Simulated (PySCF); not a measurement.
# NMR shielding calculation of CH₆GeO₂Si

System: CH₆GeO₂Si.
Method: GIAO PBE0/pcSseg-1 NMR shielding, non-relativistic, gas phase (PySCF 2.14.0).

The geometry comes from this level: GFN2-xTB. It belongs to a series of runs on one base structure; here: PBE0/pcSseg-1; guess sap. Figures and captions count atoms from 1; the log counts them from 0 in places.

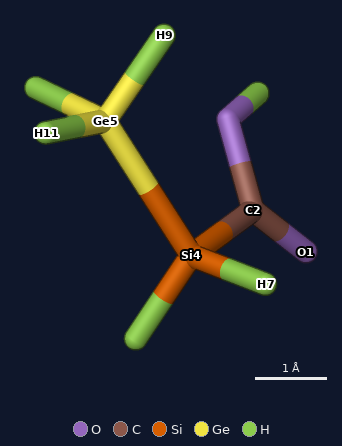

The input geometry (stick view, seen at a tilt; atoms are numbered from 1 in the order of the input). Sticks mark near contacts. Bond lengths as drawn: C–O 1.20 to 1.34 Å, C–Si 1.92 Å, Ge–H 1.50 Å, Ge–Si 2.33 Å, H–O 0.97 Å and H–Si 1.46 Å.

**Summary**

```csv
quantity,value
outcome,converged
total energy,−2557.818765 hartree
HOMO,−7.78 eV
LUMO,−0.86 eV
dipole moment,1.08 D
"isotropic shielding, O",−184.3 to 82.2 ppm
"isotropic shielding, C",4.8 ppm
"isotropic shielding, Si",425.1 ppm
"isotropic shielding, Ge",1696.3 ppm
"isotropic shielding, H",25.1 to 28.6 ppm
hardware,"1 CPU thread, shared host"
wall time,12 s
peak memory,0.67 GiB
```

**Notes**

Settings chosen away from the usual ones: PBE0/pcSseg-1; guess sap. Spin–orbit coupling is left out, which matters for the heavy atoms.

**Input file**
```
{"job": {"kind": "nmr", "xc": "PBE0", "basis": "pcSseg-1", "pop": true, "scf": {"guess": "sap"}}, "charge": 0, "multiplicity": 1}
O      2.779116    -0.210296    -0.219477
C      1.608414    -0.013461    -0.031460
O      1.168929     0.968743     0.774997
Si     0.102552    -0.952743    -0.759624
Ge    -1.638431     0.254796     0.209030
H      1.901057     1.473784     1.168515
H      0.217457    -2.351536    -0.344080
H      0.202494    -0.880964    -2.217864
H     -1.663281     0.226874     1.705122
H     -1.662738     1.711264    -0.133675
H     -3.010145    -0.223791    -0.177449
```

The first line tells a small driver script what to run in PySCF; the rest is the geometry in Å.

Run as:
```bash
OMP_NUM_THREADS=1 python <driver script> task.json out
```

**Output**
```
final grid: 90824 points
cycle   1  E = -2555.9531726961  dE =  8.118e-01  |g| = 2.840e+00  |ddm| = 4.676e+00
cycle   2  E = -2548.8821484601  dE =  7.071e+00  |g| = 6.239e+00  |ddm| = 6.015e+00
cycle   3  E = -2557.6854685108  dE = -8.803e+00  |g| = 8.400e-01  |ddm| = 4.089e+00
cycle   4  E = -2557.6925775242  dE = -7.109e-03  |g| = 8.370e-01  |ddm| = 1.086e+00
cycle   5  E = -2557.8177694843  dE = -1.252e-01  |g| = 6.974e-02  |ddm| = 5.417e-01
cycle   6  E = -2557.8185220941  dE = -7.526e-04  |g| = 3.317e-02  |ddm| = 6.780e-02
cycle   7  E = -2557.8187339313  dE = -2.118e-04  |g| = 1.263e-02  |ddm| = 2.976e-02
cycle   8  E = -2557.8187637061  dE = -2.977e-05  |g| = 2.712e-03  |ddm| = 9.773e-03
cycle   9  E = -2557.8187652799  dE = -1.574e-06  |g| = 5.271e-04  |ddm| = 2.572e-03
cycle  10  E = -2557.8187653355  dE = -5.559e-08  |g| = 1.822e-04  |ddm| = 5.527e-04
cycle  11  E = -2557.8187653400  dE = -4.486e-09  |g| = 3.789e-05  |ddm| = 1.228e-04
cycle  12  E = -2557.8187653402  dE = -1.896e-10  |g| = 1.030e-05  |ddm| = 3.929e-05
converged SCF energy = -2557.8187653402

GIAO shielding tensors (ppm)
atom      isotropic    diamagn.    paramagn.     s11        s22        s33       span
  0 O     -184.283     399.166    -583.449   -515.531   -284.184    246.865    762.396
  1 C        4.835     251.297    -246.463   -105.828     41.803     78.529    184.357
  2 O       82.153     394.614    -312.461    -88.312    117.174    217.597    305.910
  3 Si     425.104     879.560    -454.456    390.639    413.278    471.394     80.755
  4 Ge    1696.325    2757.594   -1061.268   1673.527   1685.988   1729.462     55.936
  5 H       25.134      30.747      -5.613     19.122     23.068     33.212     14.090
  6 H       27.343      27.721      -0.378     23.969     25.269     32.790      8.821
  7 H       27.357      27.730      -0.372     23.932     25.297     32.843      8.911
  8 H       28.282      29.702      -1.420     21.827     23.057     39.963     18.137
  9 H       28.285      29.710      -1.425     21.807     23.086     39.962     18.155
 10 H       28.613      29.068      -0.455     21.907     22.610     41.321     19.415
```

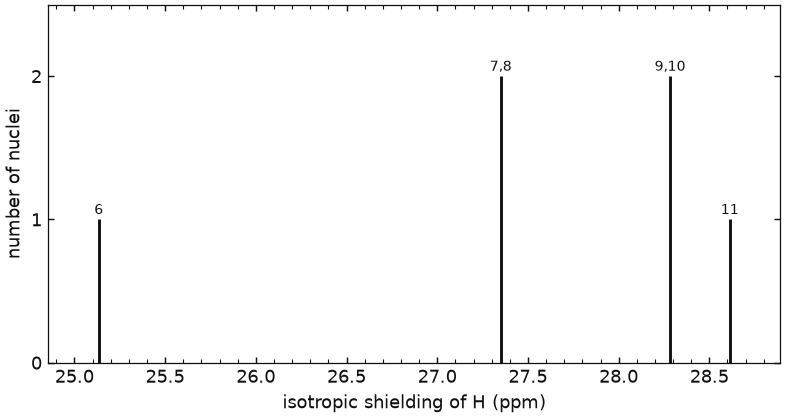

Isotropic shieldings of the hydrogen nuclei in this fixed geometry, labelled by atom number; shielding grows to the right, so chemical shift grows to the left. The least shielded is H6 (25.1 ppm), the most shielded H11 (28.6 ppm).

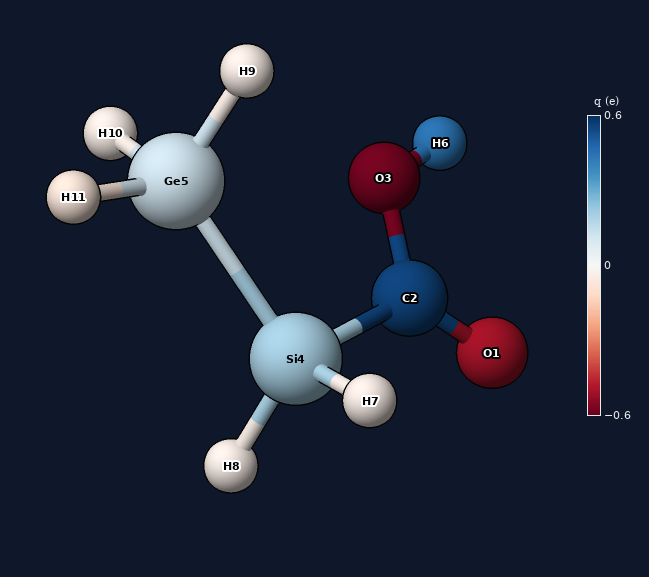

ESP-fitted charges, as the colour of each atom (ball-and-stick view, seen at a tilt; atoms are numbered from 1 in the order of the input). By element: O −0.57 to −0.50, C +0.55, Si +0.19, Ge +0.12 and H −0.07 to +0.44 e.

Hardware: one thread of Arm Neoverse V2. The machine was shared with other jobs.
